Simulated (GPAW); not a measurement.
# Screening of a field by 2H-TaSSe monolayer, part 2 of 2

Aim: the dipole that a field along the normal induces in 2H-TaSSe monolayer.

GPAW 26.7.0; GPAW, PAW setups; layer in a repeated cell with vacuum, relaxation of atoms and in-plane cell (the session's first sound run).

So far, upper work function (eV): step 3 (plane waves, PBE) 5.74.

## Step 6: Field on

Level of this step: GPAW, PAW setups; slab in vacuum (GPAW).

run.py reads:

```python
import json
import numpy as np
from ase import Atoms
from gpaw import GPAW, PW
from gpaw.external import ConstantElectricField

slab = Atoms(
    ['Se', 'Ta', 'S'],
    positions=[
        [-0.00000, 1.96823, 8.00000],
        [-0.00000, 0.00000, 9.72529],
        [-0.00000, 1.96823, 11.23414]],
    cell=[[3.40907, 0.0, 0.0], [-1.70453, 2.95234, 0.0], [0.0, 0.0, 19.2341]],
    pbc=[True, True, False])

slab.calc = GPAW(mode=PW(400), xc='PBE', kpts={'size': (9, 9, 1), 'gamma': True},
                 occupations={'name': 'fermi-dirac', 'width': 0.05}, nbands='160%',
                 convergence={'density': 1e-05}, maxiter=200,
                 poissonsolver={'dipolelayer': 'xy'},
                 external=ConstantElectricField(-0.05, [0, 0, 1]),
                 symmetry={'tolerance': 1e-3}, txt='slab.txt')
result = {}
energy = slab.get_potential_energy()
fermi = slab.calc.get_fermi_level()
v = slab.calc.get_electrostatic_potential().mean((0, 1)) - fermi
n = slab.calc.get_pseudo_density().mean((0, 1))
L = slab.cell[2, 2]
z = np.arange(len(v)) * L / len(v)
low, high = slab.positions[:, 2].min(), slab.positions[:, 2].max()
below, above = np.interp([low - 5.8, high + 5.8], z, v)
slopes = [np.interp(x, z, np.gradient(v, z)) for x in (low - 5.8, high + 5.8)]
eps = np.array([[slab.calc.get_eigenvalues(k, s) for k in range(len(slab.calc.get_ibz_k_points()))]
                for s in range(slab.calc.get_number_of_spins())]) - fermi
top, bottom = eps[eps < 0].max(), eps[eps > 0].min()
dipole = slab.get_dipole_moment()[2]
print(f'energy {energy:.4f} eV, Fermi level {fermi:.4f} eV, dipole {dipole:.5f} e A')
print(f'potential 5.8 A off the faces, from the Fermi level: lower {below:.4f} eV, upper {above:.4f} eV')
print(f'slope of the potential there: lower {slopes[0]:.5f}, upper {slopes[1]:.5f} eV/A')
print(f'nearest levels on the mesh: {top:.4f} and {bottom:.4f} eV')
print('magnetic moment', round(slab.get_magnetic_moment(), 3))
result.update(energy=energy, fermi=fermi, dipole=dipole, below=below, above=above, slopes=slopes, edges=[top, bottom],
              z=z.tolist(), v=v.tolist(), n=n.tolist(), positions=slab.positions.tolist(),
              forces=slab.get_forces(apply_constraint=False).tolist(), moments=slab.get_magnetic_moments().tolist())
json.dump(result, open('result.json', 'w'))
```

Launch:

```bash
OMP_NUM_THREADS=1 OPENBLAS_NUM_THREADS=1 python run.py
```

The program printed:

```text
energy -20.2426 eV, Fermi level -1.5059 eV, dipole -0.02861 e A
potential 5.8 A off the faces, from the Fermi level: lower 5.3531 eV, upper 5.8674 eV
slope of the potential there: lower 0.00000, upper 0.00003 eV/A
nearest levels on the mesh: -0.0357 and 0.0079 eV
magnetic moment 0.0
```

Run time: 34 s. Hardware: 1 thread of INTEL XEON PLATINUM 8581C at 2.10GHz (Emerald Rapids), shared host; peak memory 0.26 GiB.

Table of electrostatic potential energy of an electron (without an applied field's), less the Fermi level, planar mean by z:

```
z (Å)  electrostatic potential energy of an electron (without an applied field's), less the Fermi level, planar mean (eV)
    0                                                                                                                5.61
    1                                                                                                                5.35
    2                                                                                                                5.35
    3                                                                                                                5.35
    4                                                                                                                5.35
    5                                                                                                                5.35
    6                                                                                                                5.23
    7                                                                                                                2.81
    8                                                                                                               -18.5
    9                                                                                                               -6.03
   10                                                                                                               -16.1
   11                                                                                                               -12.4
   12                                                                                                                1.86
   13                                                                                                                5.70
   14                                                                                                                5.86
   15                                                                                                                5.87
   16                                                                                                                5.87
   17                                                                                                                5.87
   18                                                                                                                5.87
   19                                                                                                                5.78
```

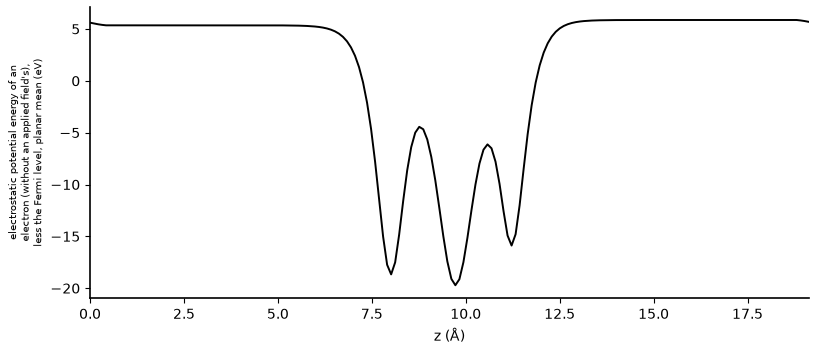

Electrostatic potential energy of an electron (without an applied field's), less the Fermi level, planar mean against z.

## Step 7: In a field

run.py: that of step 6 with these lines changed.

```diff
@@ -19,3 +19,3 @@
                  poissonsolver={'dipolelayer': 'xy'},
-                 external=ConstantElectricField(-0.05, [0, 0, 1]),
+                 external=ConstantElectricField(0.05, [0, 0, 1]),
                  symmetry={'tolerance': 1e-3}, txt='slab.txt')
```

The program printed:

```text
energy -20.2412 eV, Fermi level -1.5095 eV, dipole 0.00092 e A
potential 5.8 A off the faces, from the Fermi level: lower 5.6243 eV, upper 5.6076 eV
slope of the potential there: lower -0.00000, upper 0.00002 eV/A
nearest levels on the mesh: -0.0364 and 0.0076 eV
magnetic moment 0.0
```

Wall time 37 s (1 thread); peak memory 0.26 GiB.

The electrostatic potential energy of an electron (without an applied field's), less the Fermi level, planar mean by z:

```
z (Å)  electrostatic potential energy of an electron (without an applied field's), less the Fermi level, planar mean (eV)
    0                                                                                                                5.62
    2                                                                                                                5.62
    4                                                                                                                5.62
    6                                                                                                                5.50
    8                                                                                                               -18.4
   10                                                                                                               -16.2
   12                                                                                                                1.64
   14                                                                                                                5.60
   16                                                                                                                5.61
   18                                                                                                                5.61
```

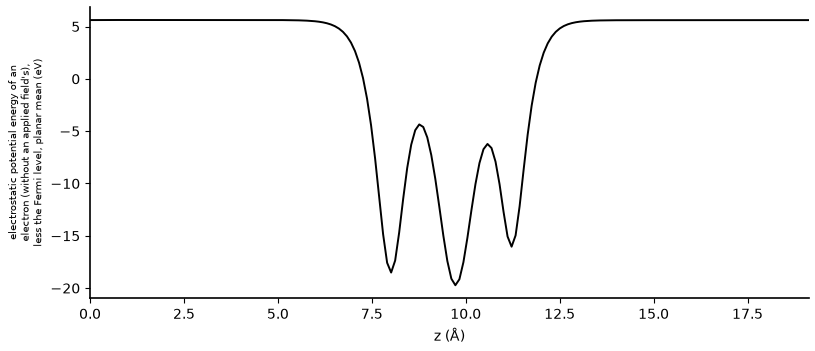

Electrostatic potential energy of an electron (without an applied field's), less the Fermi level, planar mean, plotted against z.

## Step 8: Field on

run.py: that of step 7 with these lines changed.

```diff
@@ -19,3 +19,3 @@
                  poissonsolver={'dipolelayer': 'xy'},
-                 external=ConstantElectricField(0.05, [0, 0, 1]),
+                 external=ConstantElectricField(0.1, [0, 0, 1]),
                  symmetry={'tolerance': 1e-3}, txt='slab.txt')
```

The program printed:

```text
energy -20.2416 eV, Fermi level -1.5116 eV, dipole 0.01569 e A
potential 5.8 A off the faces, from the Fermi level: lower 5.7603 eV, upper 5.4781 eV
slope of the potential there: lower -0.00000, upper 0.00002 eV/A
nearest levels on the mesh: -0.0367 and 0.0075 eV
magnetic moment 0.0
```

The job ended after 34 s (1 thread; peak memory 0.26 GiB).

Electrostatic potential energy of an electron (without an applied field's), less the Fermi level, planar mean against z:

```
z (Å)  electrostatic potential energy of an electron (without an applied field's), less the Fermi level, planar mean (eV)
    0                                                                                                                5.62
    1                                                                                                                5.76
    2                                                                                                                5.76
    3                                                                                                                5.76
    4                                                                                                                5.76
    5                                                                                                                5.75
    6                                                                                                                5.63
    7                                                                                                                3.17
    8                                                                                                               -18.3
    9                                                                                                               -5.95
   10                                                                                                               -16.2
   11                                                                                                               -12.6
   12                                                                                                                1.53
   13                                                                                                                5.32
   14                                                                                                                5.47
   15                                                                                                                5.48
   16                                                                                                                5.48
   17                                                                                                                5.48
   18                                                                                                                5.48
   19                                                                                                                5.53
```

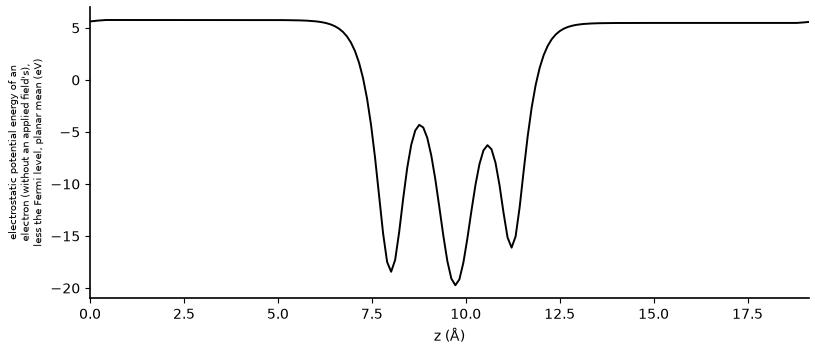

Electrostatic potential energy of an electron (without an applied field's), less the Fermi level, planar mean against z.

The dipole is now 0.0157 e Å, against -0.014 in the run without a field.

## Step 9: In a field

run.py: that of step 8 with these lines changed.

```diff
@@ -19,3 +19,3 @@
                  poissonsolver={'dipolelayer': 'xy'},
-                 external=ConstantElectricField(0.1, [0, 0, 1]),
+                 external=ConstantElectricField(0.2, [0, 0, 1]),
                  symmetry={'tolerance': 1e-3}, txt='slab.txt')
```

The program printed:

```text
energy -20.2446 eV, Fermi level -1.5163 eV, dipole 0.04525 e A
potential 5.8 A off the faces, from the Fermi level: lower 6.0334 eV, upper 5.2198 eV
slope of the potential there: lower -0.00001, upper 0.00002 eV/A
nearest levels on the mesh: -0.0374 and 0.0072 eV
magnetic moment 0.0
```

The job ended after 37 s (1 thread; peak memory 0.26 GiB).

The dipole is now 0.0452 e Å, against -0.014 in the run without a field.

## Step 10: In a field

run.py: that of step 9 with these lines changed.

```diff
@@ -19,3 +19,3 @@
                  poissonsolver={'dipolelayer': 'xy'},
-                 external=ConstantElectricField(0.2, [0, 0, 1]),
+                 external=ConstantElectricField(0.3, [0, 0, 1]),
                  symmetry={'tolerance': 1e-3}, txt='slab.txt')
```

The program printed:

```text
energy -20.2506 eV, Fermi level -1.5217 eV, dipole 0.07482 e A
potential 5.8 A off the faces, from the Fermi level: lower 6.3078 eV, upper 4.9625 eV
slope of the potential there: lower -0.00001, upper 0.00002 eV/A
nearest levels on the mesh: -0.0382 and 0.0069 eV
magnetic moment 0.0
```

The job ended after 34 s (1 thread; peak memory 0.26 GiB).

Electrostatic potential energy of an electron (without an applied field's), less the Fermi level, planar mean against z:

```
z (Å)  electrostatic potential energy of an electron (without an applied field's), less the Fermi level, planar mean (eV)
    0                                                                                                                5.64
    2                                                                                                                6.31
    4                                                                                                                6.31
    6                                                                                                                6.17
    8                                                                                                               -18.0
   10                                                                                                               -16.2
   12                                                                                                                1.10
   14                                                                                                                4.96
   16                                                                                                                4.96
   18                                                                                                                4.96
```

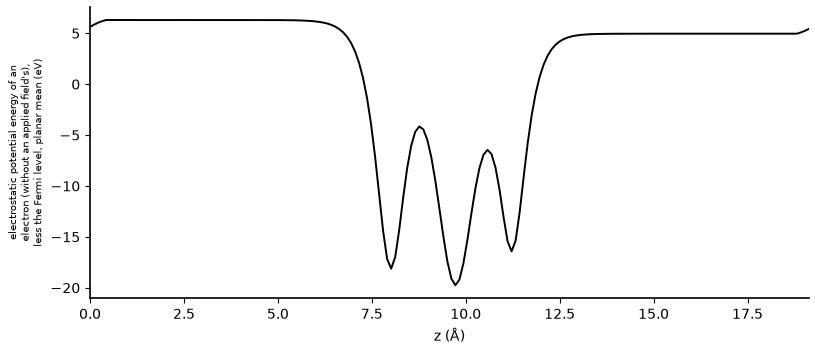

Electrostatic potential energy of an electron (without an applied field's), less the Fermi level, planar mean, plotted against z.

The dipole is now 0.0748 e Å, against -0.014 in the run without a field.

## Step 11: The series

The members are put on one axis.

This step: induced dipole against applied field (GPAW 26.7.0).

The dipole along the normal by field:

```
field (V/Å)  dipole along the normal (e·Å)
     -0.200                        -0.0729
     -0.100                        -0.0434
     -0.050                        -0.0286
      0.000                        -0.0138
      0.050                         9.2e-4
      0.100                         0.0157
      0.200                         0.0452
      0.300                         0.0748
```

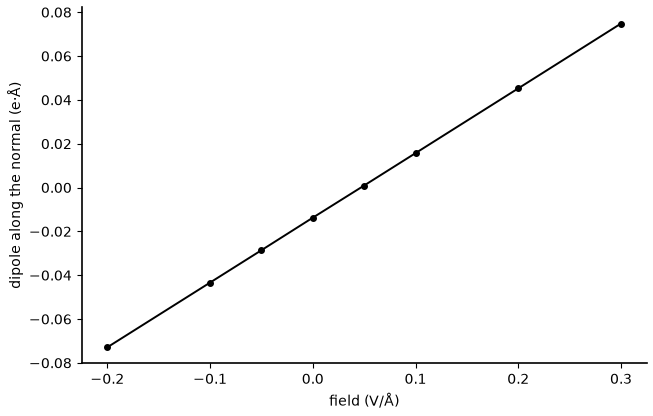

Dipole along the normal against field.

## Step 12: A changed run

One more run, with changed settings.

This step: GPAW, PAW setups; slab in vacuum (GPAW 26.7.0).

run.py: that of step 10 with these lines changed.

```diff
@@ -4,3 +4,2 @@
 from gpaw import GPAW, PW
-from gpaw.external import ConstantElectricField
 
@@ -17,5 +16,4 @@
                  occupations={'name': 'fermi-dirac', 'width': 0.05}, nbands='160%',
-                 convergence={'density': 1e-05}, maxiter=200,
+                 convergence={'density': 1e-05}, maxiter=100,
                  poissonsolver={'dipolelayer': 'xy'},
-                 external=ConstantElectricField(0.3, [0, 0, 1]),
                  symmetry={'tolerance': 1e-3}, txt='slab.txt')
@@ -29,4 +27,4 @@
 low, high = slab.positions[:, 2].min(), slab.positions[:, 2].max()
-below, above = np.interp([low - 5.8, high + 5.8], z, v)
-slopes = [np.interp(x, z, np.gradient(v, z)) for x in (low - 5.8, high + 5.8)]
+below, above = np.interp([low - 1.0, high + 1.0], z, v)
+slopes = [np.interp(x, z, np.gradient(v, z)) for x in (low - 1.0, high + 1.0)]
 eps = np.array([[slab.calc.get_eigenvalues(k, s) for k in range(len(slab.calc.get_ibz_k_points()))]
@@ -36,3 +34,3 @@
 print(f'energy {energy:.4f} eV, Fermi level {fermi:.4f} eV, dipole {dipole:.5f} e A')
-print(f'potential 5.8 A off the faces, from the Fermi level: lower {below:.4f} eV, upper {above:.4f} eV')
+print(f'potential 1.0 A off the faces, from the Fermi level: lower {below:.4f} eV, upper {above:.4f} eV')
 print(f'slope of the potential there: lower {slopes[0]:.5f}, upper {slopes[1]:.5f} eV/A')
```

The program printed:

```text
energy -20.2415 eV, Fermi level -1.5076 eV, dipole -0.01376 e A
potential 1.0 A off the faces, from the Fermi level: lower 2.9322 eV, upper 3.8214 eV
slope of the potential there: lower -7.76346, upper 6.19971 eV/A
nearest levels on the mesh: -0.0360 and 0.0078 eV
magnetic moment 0.0
```

Run time: 12 s. Hardware: 1 thread; peak memory 0.18 GiB.

The run finished. A setting was moved off its sound value on purpose, so it serves as a test and not as the result.

The fault put into the input: the potential probed 1 A off the face (probe = 1.0).

## Step 13: Outcome

* work function, upper and lower face: 5.737 and 5.489 eV
* dipole along the normal: -0.0138 e Å
* induced dipole per field: 0.295 e Å per V/Å
* out-of-plane polarisability per area, α/(ε0 A): 5.31 Å

What this shows: The field induces 0.295 e Å per V/Å, a polarisable thickness α/(ε0 A) of 5.31 Å beside 3.23 Å between the outermost nuclei. A perfect conductor would give the distance between its two image planes; a dielectric of thickness t gives t(1 - 1/ε). The two faces differ by 0.25 eV, the step that the slab's dipole makes (e p/(ε0 A) gives 0.25 eV), so the dipole layer is needed. The induced dipole is linear in the field over this range. The relaxation of atoms and cell ran in a fully periodic cell without the dipole layer, so the atoms of this polar layer felt a small spurious field. The cell holds an odd number of electrons, so without spin polarisation it must come out metallic and without a moment, whatever its true state. The layer's cell and atoms come from the relaxation; spin-orbit coupling and temperature are left out.

[Logs are printed without paths, hosts, clocks, repeated set-up lines and the standing remarks that a program may print on its own settings, such as how far it seeks lower states.]

[Hosts, paths, dates, database ids (printed as entryN), source tags and the programs' standing remarks are cut or masked in the printed files.]
